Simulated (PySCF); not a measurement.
**Spin–spin coupling calculation, with input and output: C₅H₇GeN**

System: C₅H₇GeN.
Method: BHandHLYP/3-21G indirect spin-spin coupling, non-relativistic, gas phase (PySCF 2.14.0).

The geometry comes from this level: GFN2-xTB. It belongs to a series of runs on one base structure; here: BHandHLYP/3-21G; conv 1e-07. Figures and captions count atoms from 1; the log counts them from 0 in places.

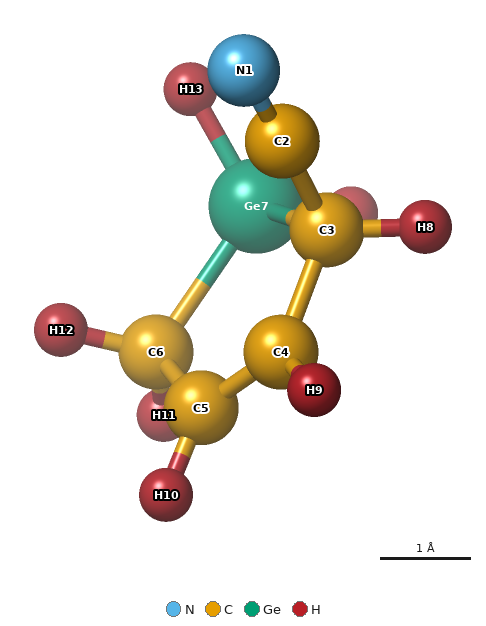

Figure 1. The structure as given in the input (ball-and-stick view, seen at an oblique angle; atoms are numbered from 1 in the order of the input). Sticks mark near contacts. Bond lengths as drawn: C–C 1.32 to 1.51 Å, C–Ge 1.99 to 2.01 Å, C–H 1.08 to 1.09 Å, C–N 1.14 Å and Ge–H 1.50 to 1.51 Å.

## Input file
```
{"job": {"kind": "j", "xc": "BHandHLYP", "basis": "3-21G", "scf": {"conv": 1e-07}}, "charge": 0, "multiplicity": 1}
N      2.841096     1.035131     1.123253
C      2.030603     0.788346     0.353210
C      0.988784     0.472828    -0.576228
C      0.710908    -1.009879    -0.551044
C     -0.424135    -1.463599    -0.046927
C     -1.462032    -0.523234     0.490002
Ge    -0.755852     1.272901     0.025205
H      1.305219     0.799213    -1.571283
H      1.478049    -1.667467    -0.933589
H     -0.638013    -2.522402    -0.005039
H     -2.438698    -0.741027     0.055506
H     -1.558641    -0.653413     1.569949
H     -0.611359     2.249276     1.156227
H     -1.466605     1.962854    -1.111407
```

The first line tells a small driver script what to run in PySCF; the rest is the geometry in Å.

Launched with:
```bash
OMP_NUM_THREADS=1 python <driver script> task.json out
```

## Log
```
final grid: 117680 points
cycle   1  E = -2314.8249036205  dE = -7.204e-01  |g| = 4.537e-01  |ddm| = 3.852e+00
cycle   2  E = -2314.7715036516  dE =  5.340e-02  |g| = 7.261e-01  |ddm| = 1.085e+00
cycle   3  E = -2314.8839982549  dE = -1.125e-01  |g| = 5.015e-02  |ddm| = 7.036e-01
cycle   4  E = -2314.8845587531  dE = -5.605e-04  |g| = 3.314e-02  |ddm| = 1.052e-01
cycle   5  E = -2314.8848432594  dE = -2.845e-04  |g| = 4.451e-03  |ddm| = 4.411e-02
cycle   6  E = -2314.8848478369  dE = -4.578e-06  |g| = 2.006e-03  |ddm| = 7.350e-03
cycle   7  E = -2314.8848488463  dE = -1.009e-06  |g| = 6.805e-04  |ddm| = 2.840e-03
cycle   8  E = -2314.8848489600  dE = -1.138e-07  |g| = 1.570e-04  |ddm| = 8.537e-04
cycle   9  E = -2314.8848489660  dE = -5.953e-09  |g| = 3.769e-05  |ddm| = 2.369e-04
converged SCF energy = -2314.8848489660

Indirect spin-spin couplings (Hz)
  i      j    bonds     total        FC       PSO       DSO        SD
  0 N    1 C    1    -17.549   -12.462    -0.159    -0.047    -4.881
  0 N    2 C    2      3.754     3.309     0.460     0.041    -0.057
  0 N    3 C    3     -1.430    -1.435     0.009     0.016    -0.020
  0 N    7 H    3     -2.846    -2.980    -0.121     0.159     0.095
  0 N    8 H    4      0.214     0.107     0.061     0.062    -0.016
  0 N   13 H    4     -0.172    -0.365    -0.019     0.206     0.005
  1 C    2 C    1     52.956    54.020    -1.441     0.377         -
  1 C    3 C    2    -10.373   -10.381    -0.096     0.103         -
  1 C    4 C    3      7.318     7.270     0.049    -0.002         -
  1 C    5 C    3     -1.294    -1.283     0.012    -0.022         -
  1 C    7 H    2    -13.604   -13.680    -0.126     0.203         -
  1 C    8 H    3      3.002     2.884    -0.022     0.140         -
  1 C    9 H    4     -3.026    -2.902     0.087    -0.211         -
  1 C   10 H    4      2.098     2.352     0.108    -0.362         -
  1 C   11 H    4      2.402     2.452    -0.010    -0.040         -
  1 C   12 H    3      1.228     1.088    -0.076     0.216         -
  1 C   13 H    3      1.602     2.110     0.056    -0.563         -
  2 C    3 C    1     40.868    41.089    -0.569     0.348         -
  2 C    4 C    2     -0.576    -0.348    -0.281     0.052         -
  2 C    5 C    2      5.506     5.648    -0.165     0.023         -
  2 C    7 H    1    120.914   118.247     1.158     1.509         -
  2 C    8 H    2      0.826     0.728     0.064     0.034         -
  2 C    9 H    3      8.708     8.944     0.110    -0.346         -
  2 C   10 H    3      0.339     0.630     0.069    -0.360         -
  2 C   11 H    3     -2.012    -1.794     0.018    -0.236         -
  2 C   12 H    2      2.787     3.377    -0.007    -0.583         -
  2 C   13 H    2      4.317     4.813     0.000    -0.496         -
  3 C    4 C    1     72.538    79.374    -7.096     0.260         -
  3 C    5 C    2     -2.150    -1.914    -0.271     0.034         -
  3 C    7 H    2    -10.800   -10.975     0.053     0.122         -
  3 C    8 H    1    130.913   129.547     0.249     1.117         -
  3 C    9 H    2     -6.025    -4.429    -1.282    -0.313         -
  3 C   10 H    3     10.179    10.454     0.032    -0.307         -
  3 C   11 H    3     11.941    12.202    -0.031    -0.230         -
  3 C   12 H    3      1.041     1.713     0.007    -0.679         -
  3 C   13 H    3      0.098     0.580     0.001    -0.483         -
  4 C    5 C    1     38.235    38.802    -0.875     0.308         -
  4 C    7 H    3      8.736     8.997     0.040    -0.301         -
  4 C    8 H    2     -6.496    -4.903    -1.263    -0.329         -
  4 C    9 H    1    126.543   125.272     0.206     1.065         -
  4 C   10 H    2    -10.590   -10.638    -0.021     0.069         -
  4 C   11 H    2    -12.897   -13.048     0.057     0.094         -
  4 C   12 H    3      1.533     2.228    -0.004    -0.690         -
  4 C   13 H    3      0.193     0.716    -0.006    -0.516         -
  5 C    7 H    3     -0.388    -0.078     0.083    -0.393         -
  5 C    8 H    3      7.988     8.254     0.117    -0.384         -
  5 C    9 H    2      0.579     0.596     0.049    -0.067         -
  5 C   10 H    1    111.137   108.614     1.252     1.271         -
  5 C   11 H    1    110.674   108.122     1.261     1.291         -
  5 C   12 H    2      4.670     5.380     0.010    -0.720         -
  5 C   13 H    2      3.788     4.451     0.018    -0.680         -
  7 H    8 H    3      4.934     4.734     0.157     0.043         -
  7 H    9 H    4     -3.973    -3.048     0.623    -1.548         -
  7 H   10 H    4      0.245     1.309     0.425    -1.489         -
  7 H   11 H    4      1.828     3.265     0.652    -2.088         -
  7 H   12 H    3     -1.180     1.074     0.380    -2.634         -
  7 H   13 H    3      2.506     2.413    -0.119     0.213         -
  8 H    9 H    3      8.436     8.900    -0.154    -0.309         -
  8 H   10 H    4     -4.323    -3.356     0.594    -1.561         -
  8 H   11 H    4     -5.523    -4.582     0.561    -1.501         -
  8 H   12 H    4     -1.021     0.754     0.508    -2.283         -
  8 H   13 H    4     -0.989     0.373     0.440    -1.802         -
  9 H   10 H    3      5.122     5.061     0.155    -0.094         -
  9 H   11 H    3      4.508     4.649     0.273    -0.414         -
  9 H   12 H    4     -0.848     0.947     0.471    -2.267         -
  9 H   13 H    4     -0.832     0.605     0.427    -1.864         -
 10 H   11 H    2    -20.190   -20.063     1.092    -1.219         -
 10 H   12 H    3     -0.733     1.806     0.368    -2.907         -
 10 H   13 H    3      2.025     2.316    -0.079    -0.212         -
 11 H   12 H    3      1.574     1.843    -0.110    -0.159         -
 11 H   13 H    3      1.369     4.344     0.455    -3.430         -
 12 H   13 H    2      8.888    12.954     0.164    -4.230         -
```

## Results in brief

| quantity | value |
| --- | --- |
| outcome | converged |
| total energy | −2314.884849 hartree |
| HOMO | −8.60 eV |
| LUMO | 1.32 eV |
| dipole moment | 4.23 D |
| hardware | 1 CPU thread, shared host |
| wall time | 13 s |
| peak memory | 0.64 GiB |

## Remarks

Settings chosen away from the usual ones: BHandHLYP/3-21G; conv 1e-07. Spin–orbit coupling is left out, which matters for the heavy atoms.

Hardware: one thread of Arm Neoverse V2. The machine was shared with other jobs.
